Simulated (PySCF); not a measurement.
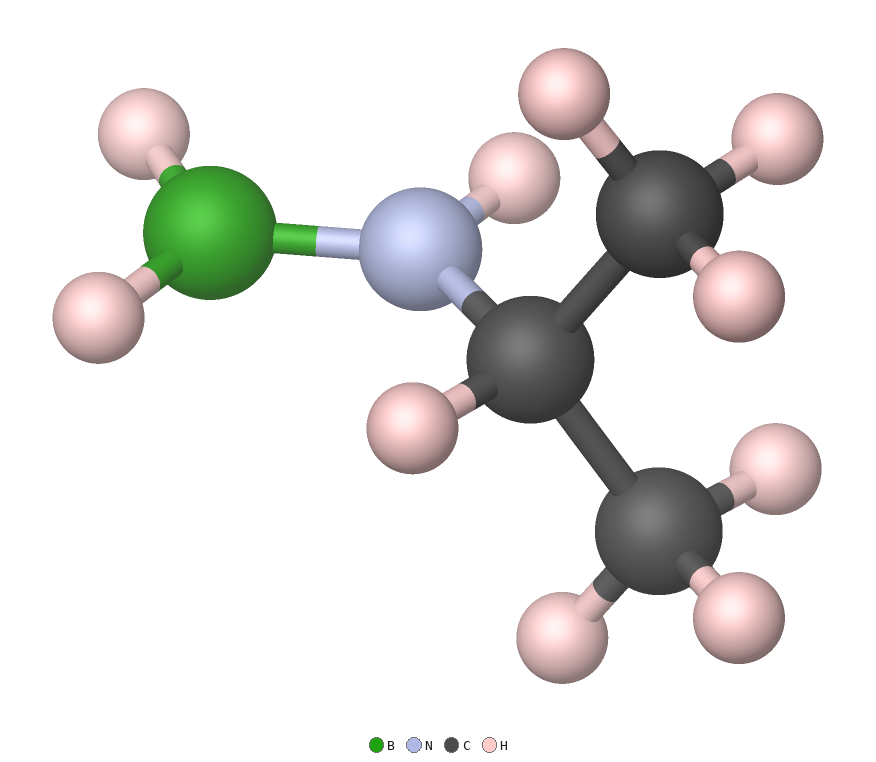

Ball-and-stick drawing of a structure. Every bond is drawn as one stick, whatever its order.

Computed geometry: PBE0-D3(BJ)/def2-SVP optimisation. No frequency run is at hand to confirm it as a minimum.

Describe the molecule.

Formula C₃H₁₀BN. SMILES: `BNC(C)C`. It has no ring. Among its groups: B–H bond. This geometry has Cs symmetry. Coordination: 1 B trigonal planar; 1 N trigonal planar; 3 C tetrahedral.

More results for the same structure follow; atom numbers are the same in all pictures, views and colours differ.

## Geometry

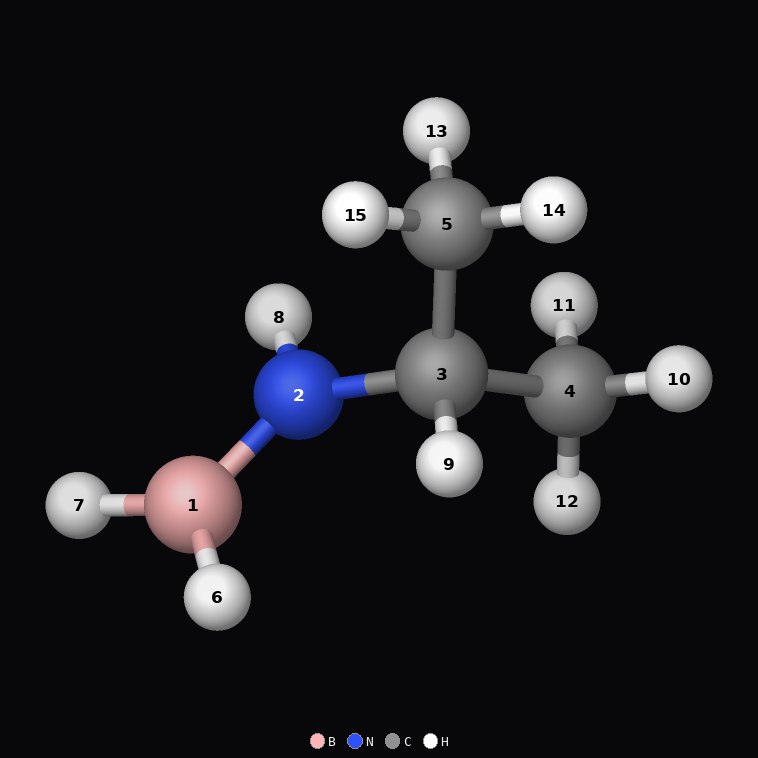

Atoms carry their numbers in the input. No frequency run is at hand to confirm it as a minimum.

List the bonds and their lengths.

```
  bond  length (Å)   order
 B1–N2       1.387  single
 B1–H6       1.211  single
 B1–H7       1.210  single
 N2–C3       1.453  single
 N2–H8       1.016  single
 C3–C4       1.524  single
 C3–C5       1.524  single
 C3–H9       1.102  single
C4–H10       1.101  single
C4–H11       1.103  single
C4–H12       1.100  single
C5–H13       1.103  single
C5–H14       1.101  single
C5–H15       1.100  single
```

## NMR shielding

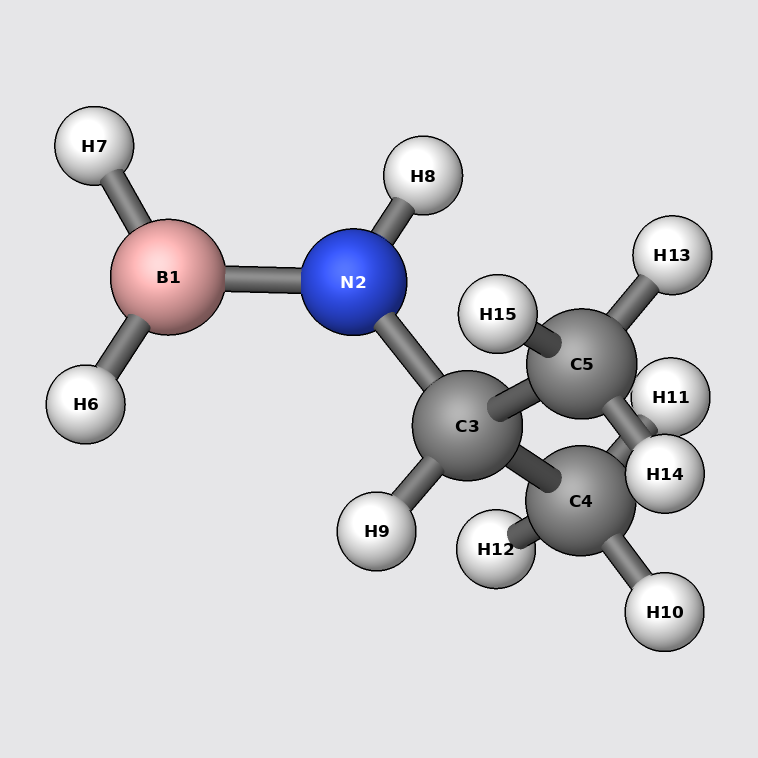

No frequency run is at hand to confirm it as a minimum. Properties computed with GIAO BHandHLYP/pcSseg-1 NMR shielding, non-relativistic, gas phase (PySCF 2.14.0). Principal shieldings σ11 ≤ σ22 ≤ σ33, span Ω = σ33 − σ11, skew κ = 3(σiso − σ22)/Ω.

Which C atom has the most anisotropic shielding?

C4, C5, with a span of 46 ppm.

Give the shielding tensors of the C atoms.

```
  atom    σ11    σ22    σ33   σiso     Ω     κ
    C3  117.2  118.0  159.1  131.4  41.9  0.96
C4, C5  136.2  148.2  182.5  155.7  46.3  0.48
```

Shieldings and span in ppm.

## Electronic properties

No frequency run is at hand to confirm it as a minimum. Level of theory: KT3/pcSseg-1, gas phase (PySCF 2.14.0).

What does the calculation give?

- dipole moment: 2.18 D
- HOMO energy (Kohn–Sham orbital): −6.62 eV
- LUMO energy (Kohn–Sham orbital): −0.54 eV
- HOMO–LUMO gap: 6.08 eV

## Quadrupole coupling

No frequency run is at hand to confirm it as a minimum. Electric field gradients from the ground-state density, PBE0/STO-3G (PySCF 2.14.0), non-relativistic apart from any core potentials.

Give the largest field-gradient component, the quadrupole coupling constant and the asymmetry for 11B at B1 (Q = 40.59 mb), 14N at N2 (Q = 20.44 mb), 2H at H6 (Q = 2.86 mb), 2H at H7 (Q = 2.86 mb), 2H at H8 (Q = 2.86 mb), 2H at H9 (Q = 2.86 mb).

| atom | V_zz (a.u.) | e²qQ/h (MHz) | η |
| --- | --- | --- | --- |
| B1 | 0.230 | 2.20 | 0.80 |
| N2 | −1.074 | −5.16 | 0.36 |
| H6 | 0.167 | 0.113 | 0.06 |
| H7 | 0.169 | 0.114 | 0.06 |
| H8 | 0.408 | 0.274 | 0.11 |
| H9 | 0.281 | 0.189 | 0.02 |

## Charges

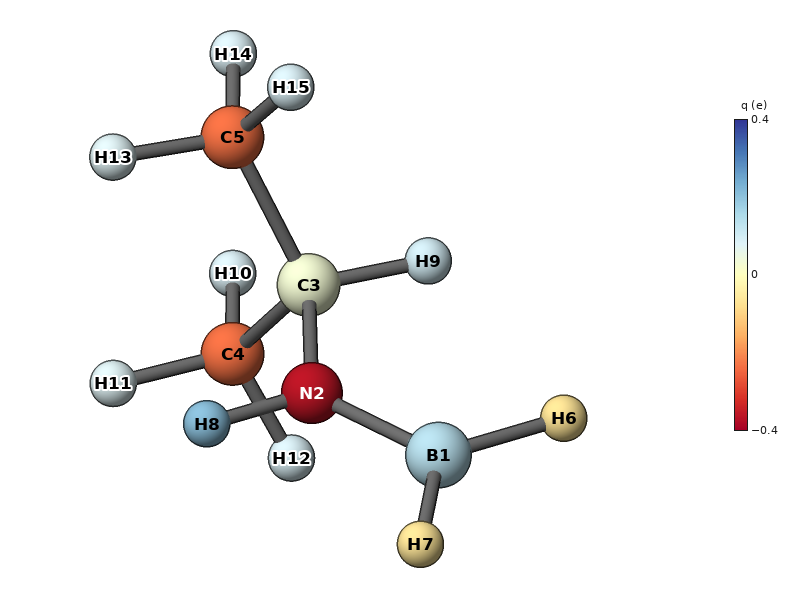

Atoms are coloured by their Mulliken charges. No frequency run is at hand to confirm it as a minimum. Properties computed with PBE0/STO-3G, gas phase (PySCF 2.14.0).

Give the Mulliken charges atom by atom.

```
atom  value (e)
  B1       0.14
  N2      −0.36
  C3       0.03
  C4      −0.23
  C5      −0.23
  H6      −0.07
  H7      −0.07
  H8       0.20
  H9       0.10
 H10       0.08
 H11       0.08
 H12       0.09
 H13       0.08
 H14       0.08
 H15       0.09
```

Mulliken values depend strongly on the basis set and can even reverse the polarity of a bond.

Wall time of the runs with 15 atoms in the input: PBE0/STO-3G NMR shielding, 3.2 s; BHandHLYP/pcSseg-1 NMR shielding, 11 s; KT3/pcSseg-1 NMR shielding, 17 s; PBE0-D3(BJ)/def2-SVP geometry optimisation, 53 s. They ran on one thread of Arm Neoverse V1. This isn't a like-for-like benchmark. The hosts were shared, so the times are rough.
